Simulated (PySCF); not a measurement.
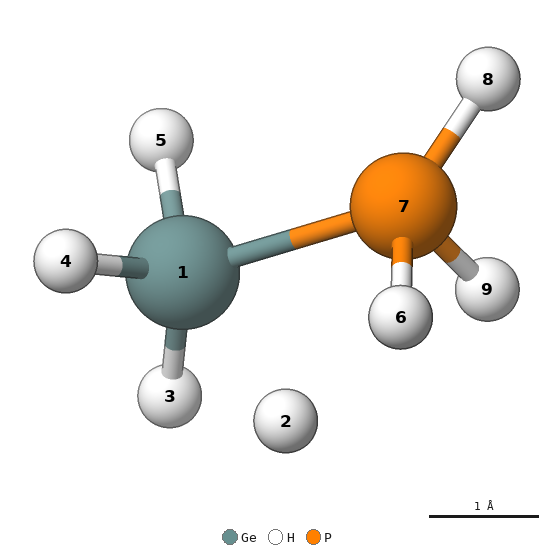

Simulated data, not a measurement (program: PySCF).

Geometry: start.

Give the bond lengths.

| bond | length (Å) |
| --- | --- |
| Ge1–H3 | 1.500 |
| Ge1–H4 | 1.489 |
| Ge1–H5 | 1.533 |
| Ge1–P7 | 2.320 |
| H6–P7 | 1.421 |
| P7–H8 | 1.445 |
| P7–H9 | 1.384 |

The PBE0-D4/def2-SVP run behind this (9 atoms in its input) took 63 s of wall time on 4 threads of Arm Neoverse V2. The host was shared, so the time is rough.
